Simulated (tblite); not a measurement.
Geometry relaxation of C₄H₉Br (part 1 of 2)

- system: C₄H₉Br
- method: GFN2-xTB, R-SCC (tblite 0.8.0)

The geometry comes from this level: PBE0-D4/def2-TZVP.

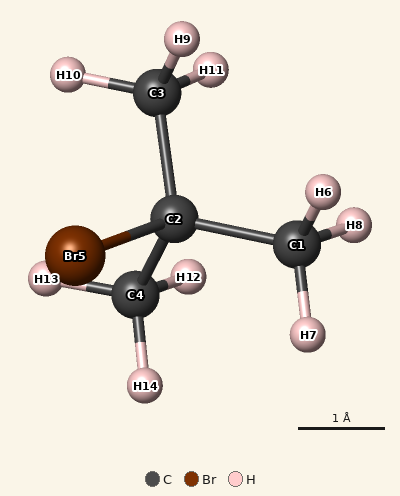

Fig. 1: The starting structure (ball-and-stick view, seen at a tilt; atoms are numbered from 1 in the order of the input). Bond lengths as drawn: Br–C 1.99 Å, C–C 1.51 Å and C–H 1.09 to 1.10 Å.

## Summary

```tsv
quantity	value
outcome	converged
total energy	−17.248513 hartree
basis functions	34
largest force	0.001 eV/Å
HOMO	−10.77 eV
LUMO	−5.96 eV
dipole moment	4.15 D
hardware	1 thread of Arm Neoverse V2, 24 GiB of memory available, shared host
peak memory	0.083 GiB
```

## Input file (calc.py)
```python
"""GFN2-xTB geometry optimisation"""
import json
import numpy as np
from tblite.interface import Calculator
from tblite.interface import symbols_to_numbers
from scipy.optimize import minimize

symbols = list(map(str, np.loadtxt("geom.xyz", skiprows=2, usecols=0, dtype=str, ndmin=1)))
numbers = np.array(symbols_to_numbers(symbols))
positions = np.loadtxt("geom.xyz", skiprows=2, usecols=(1, 2, 3), ndmin=2) / 0.5291772

xtb = Calculator("GFN2-xTB", numbers, positions, charge=0, uhf=0)
xtb.set("verbosity", 0)
xtb.set("accuracy", 0.01)
last, frames, energies, grads = [None], [], [], []

def fun(x):
    xtb.update(x.reshape(-1, 3))
    last[0] = xtb.singlepoint(last[0])
    return float(last[0].get('energy')), last[0].get('gradient').ravel()

def show(x):
    e, g = fun(x)
    frames.append(x.reshape(-1, 3).tolist())
    energies.append(e)
    grads.append(g.reshape(-1, 3).tolist())
    print(f"{len(energies) - 1:4d} {e:16.9f} {np.abs(g).max():12.3e} {np.linalg.norm(g):12.3e}")

print("step      energy/Eh       max grad     grad norm")
show(positions.ravel())
opt = minimize(fun, positions.ravel(), jac=True, method="BFGS", callback=show, options={"gtol": 3e-05, "maxiter": 500})
print("converged:", opt.success, "-", opt.message)
fun(opt.x)
sp = last[0]
final = opt.x.reshape(-1, 3)
print("final geometry (angstrom)")
for s, p in zip(symbols, final * 0.529177210903):
    print(f"{s:<2} {p[0]:12.6f} {p[1]:12.6f} {p[2]:12.6f}")
print(f"total energy: {sp.get('energy'):.8f} Eh")
eps = np.atleast_2d(sp.get("orbital-energies")) * 27.211386
occ = np.atleast_2d(sp.get("orbital-occupations"))
filled = occ.sum(axis=0) if eps.shape[0] == 1 else occ[0]
homo = np.nonzero(filled > 0.5)[0].max()
print(f"HOMO {eps[0, homo]:.4f} eV")
if homo + 1 < eps.shape[1]:
    print(f"LUMO {eps[0, homo + 1]:.4f} eV, gap {eps[0, homo + 1] - eps[0, homo]:.4f} eV")
mu = sp.get("dipole") * 2.541746
print(f"dipole: {np.linalg.norm(mu):.4f} D, components " + " ".join(f"{c:.4f}" for c in mu))
q = sp.get("charges")
print("Charges:", " ".join(f"{s}{i + 1}={c:+.4f}" for i, (s, c) in enumerate(zip(symbols, q))))
out = {k: np.asarray(sp.get(k)).tolist() for k in ("energy", "gradient", "charges", "dipole", "orbital-energies", "orbital-occupations")}
out.update(symbols=symbols, positions=(positions * 0.529177210903).tolist(), final=final.tolist(), frames=frames, step_energies=energies, grads=grads, success=bool(opt.success))
json.dump(out, open("results.json", "w"))
```

## File geom.xyz
```
14

C     -1.356680     0.482690     0.194690
C      0.102880     0.264710    -0.144660
C      0.947240     0.081010     1.098860
C      0.287750    -0.876580    -1.122560
Br     0.745840     1.918160    -1.048270
H     -1.484470     1.332790     0.865950
H     -1.950270     0.657140    -0.703530
H     -1.743500    -0.411870     0.694600
H      0.841630     0.927930     1.777940
H      2.002440    -0.033230     0.847680
H      0.618160    -0.823100     1.622370
H     -0.056560    -1.805400    -0.655090
H      1.336750    -0.998440    -1.395170
H     -0.291190    -0.715860    -2.032830
```

Command:
```bash
python calc.py
```

## The program's output
```
step      energy/Eh       max grad     grad norm
   0    -17.248295751    5.846e-03    1.313e-02
   1    -17.248418700    2.749e-03    6.056e-03
   2    -17.248460539    1.957e-03    3.317e-03
   3    -17.248473543    1.455e-03    3.067e-03
   4    -17.248492236    7.770e-04    2.139e-03
   5    -17.248499434    4.000e-04    1.091e-03
   6    -17.248500653    3.027e-04    8.097e-04
   7    -17.248502000    3.170e-04    8.691e-04
   8    -17.248503596    4.272e-04    1.094e-03
   9    -17.248505927    3.668e-04    1.216e-03
  10    -17.248507998    3.571e-04    1.045e-03
  11    -17.248509569    3.310e-04    8.272e-04
  12    -17.248510702    2.500e-04    7.609e-04
  13    -17.248511639    2.309e-04    7.047e-04
  14    -17.248512338    1.796e-04    5.635e-04
  15    -17.248512781    1.399e-04    4.173e-04
  16    -17.248513033    1.352e-04    3.082e-04
  17    -17.248513150    9.122e-05    1.910e-04
  18    -17.248513187    4.279e-05    9.806e-05
  19    -17.248513198    3.846e-05    6.638e-05
  20    -17.248513205    2.162e-05    5.862e-05
converged: True - Optimization terminated successfully.
final geometry (angstrom)
C     -1.362597     0.479424     0.197865
C      0.101376     0.260735    -0.142498
C      0.948292     0.076545     1.104778
C      0.286786    -0.883967    -1.123398
Br     0.749198     1.926943    -1.053104
H     -1.483182     1.332776     0.862498
H     -1.947587     0.659106    -0.702128
H     -1.757417    -0.405363     0.695999
H      0.842900     0.927846     1.774602
H      2.000310    -0.030229     0.847205
H      0.628876    -0.820938     1.633329
H     -0.053149    -1.813379    -0.667870
H      1.334554    -0.995766    -1.395742
H     -0.288341    -0.713784    -2.031557
total energy: -17.24851320 Eh
HOMO -10.7746 eV
LUMO -5.9561 eV, gap 4.8185 eV
dipole: 4.1482 D, components -1.3394 -3.4451 1.8828
Charges: C1=-0.1043 C2=+0.1058 C3=-0.1043 C4=-0.1043 Br5=-0.2251 H6=+0.0510 H7=+0.0510 H8=+0.0420 H9=+0.0510 H10=+0.0510 H11=+0.0420 H12=+0.0420 H13=+0.0510 H14=+0.0510
```

## Trajectory as extended XYZ (Å, eV, eV/Å), 21 frames, from step=0 to step=20
```
14
Properties=species:S:1:pos:R:3:forces:R:3 step=0 energy=-469.35004
C    -1.3567    0.4827    0.1947   -0.2363  -0.1403   0.1307
C     0.1029    0.2647   -0.1447    0.0399   0.1013  -0.0553
C     0.9472    0.0810    1.0989    0.0348  -0.1878   0.2371
C     0.2878   -0.8766   -1.1226   -0.0429  -0.3006  -0.0244
Br    0.7458    1.9182   -1.0483    0.0669   0.1725  -0.0944
H    -1.4845    1.3328    0.8659    0.0213  -0.0508  -0.0622
H    -1.9503    0.6571   -0.7035    0.0573   0.0017   0.0599
H    -1.7435   -0.4119    0.6946    0.0135   0.1467  -0.0671
H     0.8416    0.9279    1.7779    0.0113  -0.0491  -0.0659
H     2.0024   -0.0332    0.8477   -0.0787   0.0257   0.0064
H     0.6182   -0.8231    1.6224    0.0785   0.1351  -0.0417
H    -0.0566   -1.8054   -0.6551    0.0595   0.1085  -0.1045
H     1.3368   -0.9984   -1.3952   -0.0757   0.0293   0.0159
H    -0.2912   -0.7159   -2.0328    0.0506   0.0078   0.0655
14
Properties=species:S:1:pos:R:3:forces:R:3 step=1 energy=-469.35338
C    -1.3591    0.4813    0.1960   -0.0919  -0.0464   0.0473
C     0.1033    0.2657   -0.1452    0.0098   0.0245  -0.0134
C     0.9476    0.0791    1.1013    0.0184  -0.0657   0.0907
C     0.2873   -0.8797   -1.1228   -0.0132  -0.1117  -0.0158
Br    0.7465    1.9199   -1.0492    0.0548   0.1414  -0.0773
H    -1.4843    1.3323    0.8653    0.0082  -0.0355  -0.0405
H    -1.9497    0.6572   -0.7029    0.0330   0.0004   0.0433
H    -1.7434   -0.4104    0.6939   -0.0272   0.0514  -0.0140
H     0.8417    0.9274    1.7773    0.0104  -0.0360  -0.0395
H     2.0016   -0.0330    0.8478   -0.0513   0.0154   0.0101
H     0.6190   -0.8217    1.6219    0.0432   0.0390   0.0135
H    -0.0559   -1.8043   -0.6562    0.0227   0.0100  -0.0543
H     1.3360   -0.9981   -1.3950   -0.0519   0.0140   0.0079
H    -0.2907   -0.7158   -2.0322    0.0348  -0.0007   0.0419
14
Properties=species:S:1:pos:R:3:forces:R:3 step=2 energy=-469.35452
C    -1.3610    0.4803    0.1970    0.0212   0.0046  -0.0083
C     0.1035    0.2663   -0.1455   -0.0094  -0.0245   0.0133
C     0.9480    0.0777    1.1032   -0.0077   0.0096  -0.0195
C     0.2870   -0.8820   -1.1231    0.0007   0.0216   0.0082
Br    0.7476    1.9226   -1.0507    0.0390   0.1006  -0.0551
H    -1.4841    1.3316    0.8645   -0.0022  -0.0121  -0.0145
H    -1.9490    0.6572   -0.7021    0.0072   0.0016   0.0176
H    -1.7438   -0.4093    0.6936   -0.0517  -0.0125   0.0207
H     0.8419    0.9267    1.7765    0.0074  -0.0139  -0.0107
H     2.0006   -0.0327    0.8479   -0.0160   0.0059   0.0083
H     0.6198   -0.8209    1.6221    0.0182  -0.0248   0.0482
H    -0.0555   -1.8040   -0.6572   -0.0021  -0.0537  -0.0192
H     1.3350   -0.9979   -1.3948   -0.0188   0.0014  -0.0011
H    -0.2900   -0.7158   -2.0313    0.0143  -0.0039   0.0119
14
Properties=species:S:1:pos:R:3:forces:R:3 step=3 energy=-469.35488
C    -1.3613    0.4800    0.1972    0.0396   0.0060  -0.0144
C     0.1035    0.2662   -0.1455   -0.0104  -0.0268   0.0146
C     0.9480    0.0774    1.1035   -0.0159   0.0157  -0.0361
C     0.2869   -0.8824   -1.1231    0.0000   0.0388   0.0174
Br    0.7483    1.9245   -1.0518    0.0290   0.0748  -0.0409
H    -1.4841    1.3313    0.8641   -0.0039  -0.0017  -0.0041
H    -1.9488    0.6572   -0.7016   -0.0011   0.0022   0.0054
H    -1.7446   -0.4091    0.6937   -0.0500  -0.0185   0.0228
H     0.8421    0.9264    1.7762    0.0047  -0.0033  -0.0006
H     2.0002   -0.0325    0.8481   -0.0020   0.0026   0.0050
H     0.6203   -0.8209    1.6227    0.0140  -0.0297   0.0479
H    -0.0554   -1.8045   -0.6578   -0.0046  -0.0562  -0.0138
H     1.3345   -0.9978   -1.3948   -0.0045  -0.0014  -0.0035
H    -0.2897   -0.7158   -2.0310    0.0051  -0.0027   0.0003
14
Properties=species:S:1:pos:R:3:forces:R:3 step=4 energy=-469.35538
C    -1.3612    0.4796    0.1974    0.0367   0.0011  -0.0114
C     0.1033    0.2657   -0.1452   -0.0065  -0.0168   0.0092
C     0.9477    0.0771    1.1035   -0.0173   0.0105  -0.0325
C     0.2868   -0.8826   -1.1228   -0.0019   0.0330   0.0195
Br    0.7498    1.9283   -1.0538    0.0101   0.0262  -0.0144
H    -1.4841    1.3308    0.8636   -0.0032   0.0100   0.0082
H    -1.9484    0.6573   -0.7010   -0.0086   0.0021  -0.0100
H    -1.7463   -0.4090    0.6942   -0.0366  -0.0117   0.0160
H     0.8423    0.9259    1.7757   -0.0005   0.0095   0.0094
H     1.9995   -0.0323    0.8483    0.0133  -0.0015  -0.0014
H     0.6212   -0.8213    1.6242    0.0113  -0.0201   0.0348
H    -0.0552   -1.8060   -0.6588   -0.0027  -0.0400  -0.0115
H     1.3338   -0.9976   -1.3948    0.0124  -0.0031  -0.0042
H    -0.2891   -0.7159   -2.0305   -0.0065   0.0006  -0.0117
14
Properties=species:S:1:pos:R:3:forces:R:3 step=5 energy=-469.35558
C    -1.3608    0.4793    0.1974    0.0096  -0.0009  -0.0025
C     0.1031    0.2653   -0.1450   -0.0014  -0.0035   0.0019
C     0.9473    0.0769    1.1032   -0.0052   0.0017  -0.0083
C     0.2866   -0.8824   -1.1223   -0.0010   0.0079   0.0060
Br    0.7508    1.9310   -1.0553   -0.0036  -0.0089   0.0048
H    -1.4841    1.3307    0.8633   -0.0001   0.0108   0.0103
H    -1.9483    0.6573   -0.7007   -0.0071   0.0007  -0.0131
H    -1.7478   -0.4091    0.6947   -0.0206   0.0024   0.0052
H     0.8425    0.9257    1.7755   -0.0037   0.0114   0.0090
H     1.9993   -0.0321    0.8485    0.0139  -0.0029  -0.0049
H     0.6219   -0.8217    1.6256    0.0116  -0.0033   0.0177
H    -0.0551   -1.8074   -0.6596    0.0022  -0.0166  -0.0133
H     1.3335   -0.9976   -1.3949    0.0148  -0.0017  -0.0016
H    -0.2888   -0.7159   -2.0303   -0.0095   0.0029  -0.0112
14
Properties=species:S:1:pos:R:3:forces:R:3 step=6 energy=-469.35561
C    -1.3606    0.4793    0.1973   -0.0039   0.0011   0.0007
C     0.1031    0.2651   -0.1449   -0.0004  -0.0009   0.0005
C     0.9472    0.0769    1.1031    0.0026   0.0000   0.0032
C     0.2866   -0.8823   -1.1222    0.0007  -0.0027  -0.0030
Br    0.7509    1.9313   -1.0555   -0.0053  -0.0133   0.0073
H    -1.4841    1.3308    0.8634    0.0013   0.0066   0.0064
H    -1.9484    0.6573   -0.7008   -0.0032   0.0000  -0.0087
H    -1.7483   -0.4090    0.6948   -0.0156   0.0075   0.0015
H     0.8425    0.9258    1.7756   -0.0033   0.0073   0.0047
H     1.9994   -0.0321    0.8484    0.0081  -0.0019  -0.0042
H     0.6222   -0.8218    1.6260    0.0121   0.0026   0.0122
H    -0.0551   -1.8078   -0.6599    0.0039  -0.0088  -0.0144
H     1.3336   -0.9976   -1.3949    0.0093  -0.0003   0.0001
H    -0.2889   -0.7159   -2.0304   -0.0064   0.0028  -0.0062
14
Properties=species:S:1:pos:R:3:forces:R:3 step=7 energy=-469.35565
C    -1.3606    0.4793    0.1973   -0.0163   0.0042   0.0030
C     0.1030    0.2650   -0.1448   -0.0006  -0.0016   0.0009
C     0.9472    0.0769    1.1030    0.0105  -0.0004   0.0135
C     0.2866   -0.8823   -1.1221    0.0028  -0.0116  -0.0123
Br    0.7509    1.9313   -1.0555   -0.0057  -0.0146   0.0079
H    -1.4841    1.3310    0.8636    0.0025   0.0004   0.0001
H    -1.9485    0.6574   -0.7011    0.0020  -0.0003  -0.0015
H    -1.7490   -0.4089    0.6949   -0.0104   0.0119  -0.0020
H     0.8424    0.9260    1.7757   -0.0018   0.0011  -0.0015
H     1.9997   -0.0322    0.8483   -0.0004   0.0003  -0.0024
H     0.6226   -0.8219    1.6266    0.0122   0.0080   0.0068
H    -0.0550   -1.8083   -0.6604    0.0054  -0.0013  -0.0150
H     1.3339   -0.9976   -1.3949    0.0007   0.0017   0.0016
H    -0.2891   -0.7158   -2.0306   -0.0009   0.0023   0.0008
14
Properties=species:S:1:pos:R:3:forces:R:3 step=8 energy=-469.35569
C    -1.3607    0.4794    0.1973   -0.0220   0.0061   0.0039
C     0.1029    0.2648   -0.1447   -0.0022  -0.0057   0.0031
C     0.9473    0.0770    1.1031    0.0144  -0.0002   0.0182
C     0.2866   -0.8823   -1.1223    0.0040  -0.0153  -0.0169
Br    0.7508    1.9311   -1.0554   -0.0056  -0.0142   0.0077
H    -1.4841    1.3312    0.8638    0.0029  -0.0048  -0.0065
H    -1.9486    0.6574   -0.7014    0.0065   0.0003   0.0056
H    -1.7500   -0.4086    0.6951   -0.0057   0.0143  -0.0044
H     0.8423    0.9263    1.7759    0.0008  -0.0045  -0.0072
H     2.0000   -0.0322    0.8482   -0.0081   0.0031   0.0000
H     0.6233   -0.8218    1.6274    0.0112   0.0113   0.0021
H    -0.0548   -1.8089   -0.6612    0.0061   0.0043  -0.0142
H     1.3342   -0.9976   -1.3949   -0.0076   0.0036   0.0019
H    -0.2893   -0.7157   -2.0309    0.0052   0.0017   0.0067
14
Properties=species:S:1:pos:R:3:forces:R:3 step=9 energy=-469.35576
C    -1.3611    0.4795    0.1974   -0.0189   0.0054   0.0033
C     0.1028    0.2644   -0.1445   -0.0051  -0.0133   0.0073
C     0.9476    0.0770    1.1035    0.0125   0.0000   0.0156
C     0.2868   -0.8826   -1.1227    0.0035  -0.0131  -0.0147
Br    0.7506    1.9305   -1.0551   -0.0049  -0.0126   0.0069
H    -1.4839    1.3316    0.8640    0.0023  -0.0084  -0.0136
H    -1.9487    0.6574   -0.7018    0.0100   0.0027   0.0124
H    -1.7517   -0.4078    0.6953   -0.0007   0.0137  -0.0056
H     0.8421    0.9267    1.7760    0.0049  -0.0089  -0.0125
H     2.0003   -0.0323    0.8479   -0.0143   0.0072   0.0029
H     0.6246   -0.8216    1.6288    0.0084   0.0120  -0.0022
H    -0.0544   -1.8099   -0.6627    0.0055   0.0083  -0.0109
H     1.3346   -0.9976   -1.3949   -0.0151   0.0058   0.0004
H    -0.2896   -0.7155   -2.0311    0.0120   0.0013   0.0108
```

Timing: the tblite run behind this (14 atoms in its input) took 0.48 s of wall time on one thread of Arm Neoverse V2. The machine was shared, so the time is rough.
